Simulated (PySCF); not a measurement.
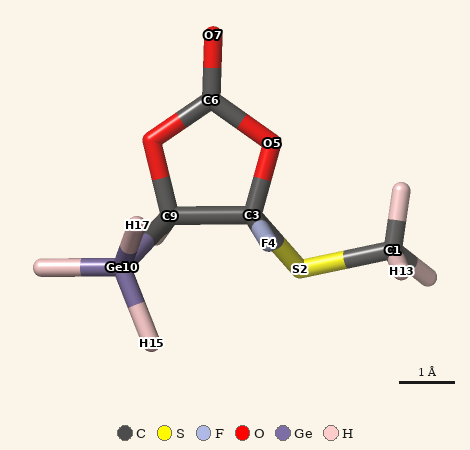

*The input geometry (stick view, seen at a tilt; atoms are numbered from 1 in the order of the input). Sticks mark near contacts.*

Bond lengths as drawn: C–C 1.52 Å, C–F 1.40 Å, C–Ge 1.99 Å, C–H 1.08 to 1.09 Å, C–O 1.18 to 1.42 Å, C–S 1.81 Å and Ge–H 1.49 Å.

## C4H7FGeO3S: NMR shielding calculation

- system: C4H7FGeO3S, SMILES CS[C@@]1(F)OC(=O)O[C@@H]1[GeH3]
- method: GIAO mPW1PW91/6-31G* NMR shielding, non-relativistic, gas phase (PySCF 2.14.0)

The geometry comes from this level: GFN2-xTB. Figures and captions count atoms from 1; the log counts them from 0 in places.

**Input**
```
{"job": {"xc": "mPW1PW91", "basis": "6-31G*", "kind": "nmr", "pop": true}, "charge": 0, "multiplicity": 1}
C      2.706335    -1.290118     0.092902
S      1.188459    -1.218827    -0.897845
C      0.265302    -0.025257     0.097095
F      0.062925    -0.574381     1.367678
O      0.932085     1.165078     0.260469
C      0.086747     2.213002    -0.010211
O      0.389736     3.344958     0.128588
O     -1.083023     1.759916    -0.445604
C     -1.085494     0.337707    -0.495796
Ge    -2.569508    -0.340674     0.647184
H      3.385289    -1.947102    -0.439969
H      3.120710    -0.289647     0.169274
H      2.471650    -1.696832     1.071902
H     -1.141840     0.027242    -1.542453
H     -2.418748    -1.816217     0.780772
H     -3.837161     0.012303    -0.053266
H     -2.480463     0.350879     1.959911
```

The first line tells a small driver script what to run in PySCF; the rest is the geometry in Å.

Machine: 1 CPU thread, shared host.

Launched with:
```bash
OMP_NUM_THREADS=1 python <driver script> task.json out
```

**What the program printed**
```
coarse grid: 72600 points
cycle   1  E = -2956.8290911795  dE =  1.354e+00  |g| = 1.208e+00  |ddm| = 4.305e+00
cycle   2  E = -2956.2293483490  dE =  5.997e-01  |g| = 2.166e+00  |ddm| = 2.272e+00
cycle   3  E = -2957.0729876419  dE = -8.436e-01  |g| = 3.386e-01  |ddm| = 1.694e+00
cycle   4  E = -2957.0933395652  dE = -2.035e-02  |g| = 9.499e-02  |ddm| = 3.082e-01
cycle   5  E = -2957.0948371342  dE = -1.498e-03  |g| = 2.624e-02  |ddm| = 7.558e-02
cycle   6  E = -2957.0949721794  dE = -1.350e-04  |g| = 7.331e-03  |ddm| = 2.948e-02
cycle   7  E = -2957.0949812895  dE = -9.110e-06  |g| = 2.223e-03  |ddm| = 6.447e-03
final grid: 152448 points
cycle   8  E = -2957.0949951629  dE =  1.246e-06  |g| = 3.461e-03  |ddm| = 4.725e-03
cycle   9  E = -2957.0949906909  dE =  4.472e-06  |g| = 5.979e-03  |ddm| = 7.075e-03
cycle  10  E = -2957.0949974221  dE = -6.731e-06  |g| = 4.858e-04  |ddm| = 4.529e-03
cycle  11  E = -2957.0949974678  dE = -4.561e-08  |g| = 8.733e-05  |ddm| = 3.832e-04
cycle  12  E = -2957.0949974692  dE = -1.493e-09  |g| = 1.629e-05  |ddm| = 7.885e-05
cycle  13  E = -2957.0949974693  dE = -3.593e-11  |g| = 6.101e-06  |ddm| = 1.666e-05
```

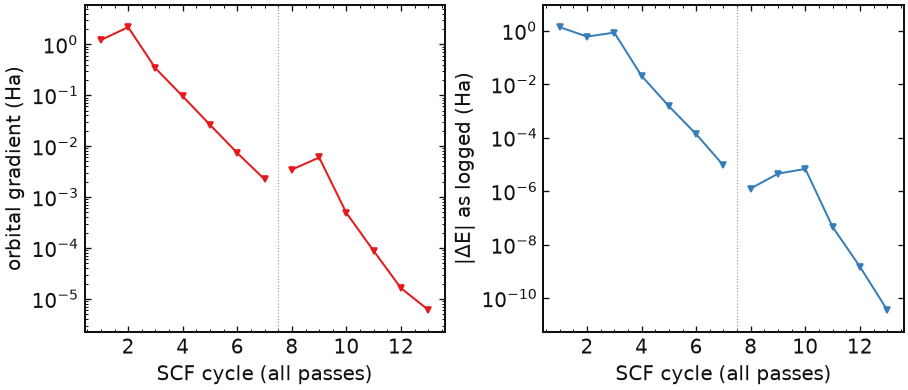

*Convergence of the self-consistent field: orbital gradient and size of the energy change against the SCF cycle. The dotted line marks the change from a coarse to the final integration grid.*

The first 7 cycles use a coarse grid, the final grid takes over at cycle 8, and the field converges after 13 cycles in all.

```
converged SCF energy = -2957.0949974693

GIAO shielding tensors (ppm)
atom      isotropic    diamagn.    paramagn.     s11        s22        s33       span
  0 C      180.267     253.046     -72.779    166.369    176.819    197.613     31.245
  1 S      478.733    1057.495    -578.762    250.029    430.752    755.418    505.388
  2 C       72.719     246.770    -174.051     50.038     71.063     97.055     47.017
  3 F      265.548     476.407    -210.859    161.692    276.876    358.076    196.384
  4 O      141.559     400.383    -258.824     48.324    162.666    213.686    165.361
  5 C       56.337     249.822    -193.485    -26.674     49.085    146.601    173.274
  6 O       63.630     393.803    -330.174    -82.677    -41.617    315.183    397.860
  7 O      194.859     394.344    -199.485     74.406    205.879    304.293    229.887
  8 C      117.604     248.934    -131.329     89.057    116.092    147.664     58.607
  9 Ge    1709.782    2759.273   -1049.491   1658.360   1710.346   1760.640    102.280
 10 H       30.630      29.383       1.247     25.747     27.331     38.810     13.063
 11 H       29.554      30.329      -0.775     23.667     29.171     35.825     12.158
 12 H       29.773      30.379      -0.606     24.062     28.835     36.422     12.360
 13 H       28.035      30.444      -2.409     25.324     28.080     30.701      5.377
 14 H       28.306      29.655      -1.349     20.747     24.539     39.632     18.886
 15 H       28.484      28.550      -0.066     21.521     23.040     40.889     19.368
 16 H       28.495      29.931      -1.436     21.273     24.731     39.481     18.208
```

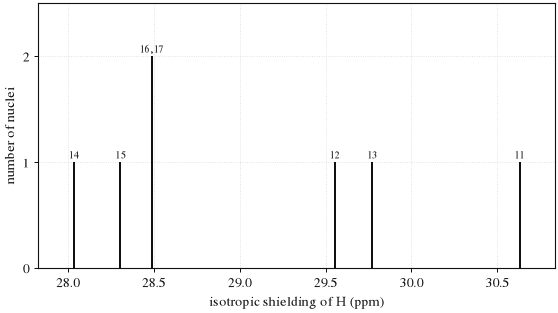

*Isotropic shieldings of the hydrogen nuclei in this fixed geometry, labelled by atom number; shielding grows to the right, so chemical shift grows to the left.*

The least shielded is H14 (28.0 ppm), the most shielded H11 (30.6 ppm).

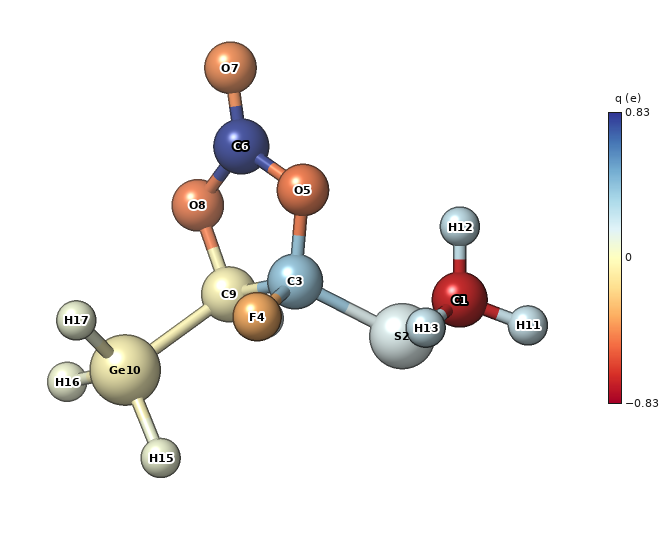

*Mulliken charges, as the colour of each atom (ball-and-stick view, seen at a tilt; atoms are numbered from 1 in the order of the input).*

By element: C −0.70 to +0.79, S +0.15, F −0.32, O −0.46 to −0.41, Ge −0.05 and H +0.06 to +0.24 e.

**Results in brief**

| quantity | value |
| --- | --- |
| outcome | converged |
| total energy | −2957.094997 hartree |
| HOMO | −7.32 eV |
| LUMO | 0.27 eV |
| dipole moment | 3.62 D |
| isotropic shielding, C | 56.3 to 180.3 ppm |
| isotropic shielding, S | 478.7 ppm |
| isotropic shielding, F | 265.5 ppm |
| isotropic shielding, O | 63.6 to 194.9 ppm |
| isotropic shielding, Ge | 1709.8 ppm |
| wall time | 43 s |
| peak memory | 0.79 GiB |

**Remarks**

Spin–orbit coupling is left out, which matters for the heavy atoms.

Hardware used: one thread of Arm Neoverse V1. The machine was shared with other jobs.
